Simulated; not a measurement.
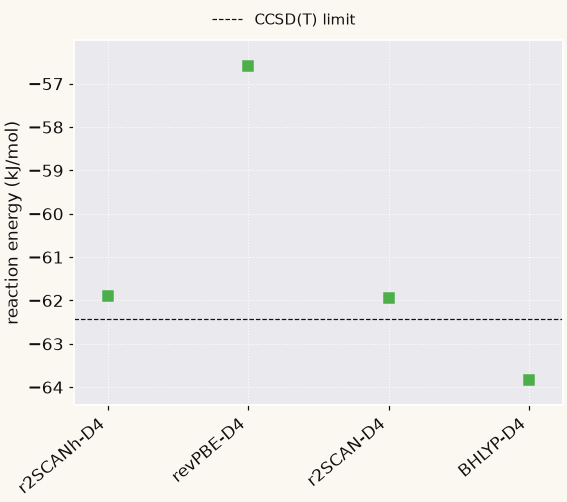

Electronic reaction energy of MgNH₂Br ([NH2][Mg][Br]) + CH₄O (CO) → CH₃BrMgO (C[O][Mg][Br]) + NH₃ (N) (SMILES in brackets) at several levels (functionals in def2-TZVPP unless a basis is named), isolated molecules at PBE0-D4 triple-zeta geometries, minima by their frequencies, no zero-point or thermal terms. The line is frozen-core CCSD(T) at the basis limit (MP2 extrapolated from triple and quadruple zeta, plus CCSD(T) less MP2 in a smaller set).

> What range do the values span, the line included?

From −63.8 kJ/mol (BHLYP-D4) to −56.6 kJ/mol (revPBE-D4).

> Which level comes closest to the line (CCSD(T) limit), and which misses most?

Closest r2SCAN-D4 (−62.0 kJ/mol) and r2SCANh-D4 (−61.9 kJ/mol), against −62.4 kJ/mol; farthest revPBE-D4 (−56.6 kJ/mol).

Note: no scalar relativity up to krypton; outer-core shells are correlated without core-valence functions, which makes the correlated values less sure; one conformer of each flexible molecule.
